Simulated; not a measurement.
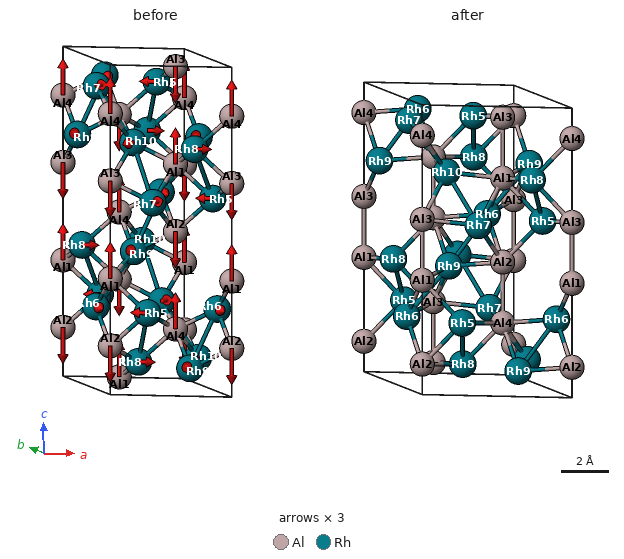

The structure of crystalline Al₂Rh₃ (a generated structure, set up in R-3c) before (left) and after (right) a relaxation, at one scale. The red arrows give the displacements (the part carried along by the change of the cell is left out), 3 times their true length.

The picture is a ball-and-stick view of the conventional cell (3 times the calculation's cell), seen slightly off an axis. Lengths and directions refer to the drawn axes.

The start is a swapped structure.

Computed with an electronic-structure code, DFT, PAW plane waves, r2SCAN.

The input:
```yaml
crystal:
  lattice:
    - [2.60524181, 4.5124062, 0.0]
    - [-2.60524181, 4.5124062, 0.0]
    - [0.0, -3.0082708, 4.7407936]
  atoms:
    - { symbol: Al, position: [0.35216, 0.35216, 0.05648] }
    - { symbol: Al, position: [0.14784, 0.14784, 0.44352] }
    - { symbol: Al, position: [0.64784, 0.64784, 0.94352] }
    - { symbol: Al, position: [0.85216, 0.85216, 0.55648] }
    - { symbol: Rh, position: [0.55624, 0.94376, 0.75] }
    - { symbol: Rh, position: [0.25, 0.55624, 0.75] }
    - { symbol: Rh, position: [0.94376, 0.25, 0.75] }
    - { symbol: Rh, position: [0.44376, 0.05624, 0.25] }
    - { symbol: Rh, position: [0.75, 0.44376, 0.25] }
    - { symbol: Rh, position: [0.05624, 0.75, 0.25] }
  symmetry: { tolerance: 0.0003 }
kpoints:
  mp_grid: { grid: [5, 5, 5], shift: [0, 0, 0] }
magnetization:
  spin_polarized: false
scf:
  occupations: { method: fermi_dirac, width: 0.0545 }
  lower_state_search: "off"
hamiltonian:
  pseudopotentials: { kind: paw }
  xc: r2scan
basis:
  ecutwfc: 500
  fft_grid_basis: typed
relax:
  max_steps: 40
  cell: { p_target: 0.0 }
  f_tol: 0.03
output:
  forces: true
  stress: true
  eigenvalues: true
  bader: true
  populations: true
  elf: true
  write_potential: true
  volumetric_format: npy
  dos:
    e_range: [-12, 8]
    de: 0.05
    projected: { site_lists: { Al: [Al], Rh: [Rh] } }
  write_density: true
checkpoint:
  read: saved_state
```

Launched with:
```bash
dft run input.yaml --threads 2 --pin off --max-ram 2560MiB --backend cpu --events-out ev --progress --plain --runs-dir out
```

What changed between the two?

Answer. The largest moves relative to the cell, 0.53 Å, are those of Al1, Al2, Al3 and Al4. Al2 goes along −c. By element the largest moves are Al 0.53 Å, Rh 0.25 Å. Cell: a = b 5.210 → 6.423 Å (+23.3 %), c 14.222 → 12.494 Å (−12.2 %). Volume +33.5 %. Among the contacts that change: Al1–Al3 4.205 → 2.627 Å, Al1–Rh10 2.031 → 2.400 Å, Al1–Rh5 2.158 → 2.492 Å, Rh5–Rh6 2.764 → 2.967 Å. New near contacts form: Al1–Al3 (4.21 → 2.63 Å), Al2–Al4 (4.21 → 2.63 Å). Among the angles between lasting bonds that change: Rh5–Al2–Rh9 164.2° → 139.2°, Al1–Rh10–Rh7 149.7° → 130.1°, Al1–Rh10–Al2 120.4° → 102.7°. The space group stays R-3c (No. 167). The energy falls by 18.216 eV per cell of the calculation in 14 accepted moves (17 points after the start). Largest force component: 0.88 eV/Å at the start, 0.00051 eV/Å at the end. Pressure: 124.43 GPa at the start and 0.00 GPa at the end. The line search rejected the trial step at point 9 of the run, counted from 0. At 2 points the geometry stayed and the basis and grid were re-selected for the new cell (energy shift of 97.2 meV per cell of the calculation at most each time). Cost: 8.1 min on 2 threads of Arm Neoverse N1 (shared host), peak memory 1 GiB.
